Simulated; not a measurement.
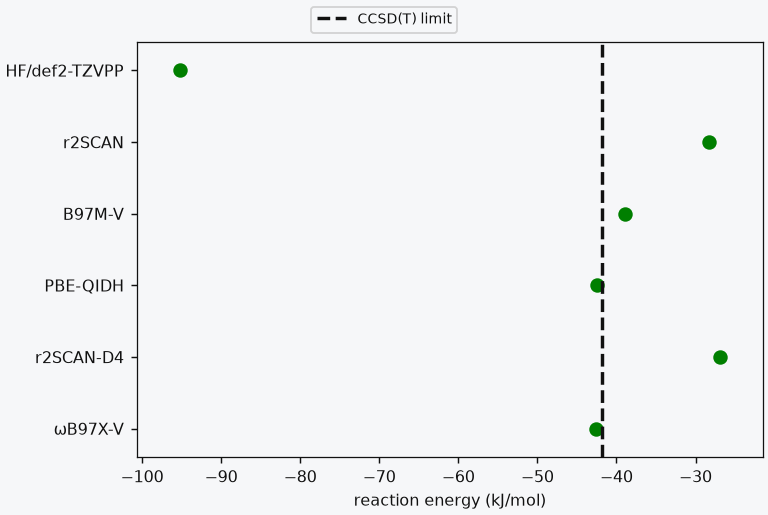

Electronic reaction energy of CH₆B₂O₂ (BOC(B)O) + H₂ ([H][H]) → CH₅BO₂ (BOCO) + BH₃ (B) (SMILES in brackets) at several levels (functionals in def2-TZVPP unless a basis is named), isolated molecules at PBE0-D4 triple-zeta geometries, minima by their frequencies, no zero-point or thermal terms. The line is frozen-core CCSD(T) at the basis limit (MP2 extrapolated from triple and quadruple zeta, plus CCSD(T) less MP2 in a smaller set). PBE-QIDH holds a correlation term that converges slowly with the basis, so part of the distance to the limit is basis error. No dispersion term is added to r2SCAN and PBE-QIDH.

What range do the values span, the line included?

Answer. From −95.2 kJ/mol (HF/def2-TZVPP) to −26.9 kJ/mol (r2SCAN-D4).

Give the values.

Answer.
| level | kJ/mol | less CCSD(T) limit |
| --- | --- | --- |
| HF/def2-TZVPP | −95.2 | −53.4 |
| r2SCAN | −28.3 | 13.5 |
| B97M-V | −38.9 | 3.0 |
| PBE-QIDH | −42.5 | −0.6 |
| r2SCAN-D4 | −26.9 | 14.9 |
| ωB97X-V | −42.6 | −0.8 |
| CCSD(T) limit | −41.8 | 0.0 |

Known limits of this run: one conformer of each flexible molecule.
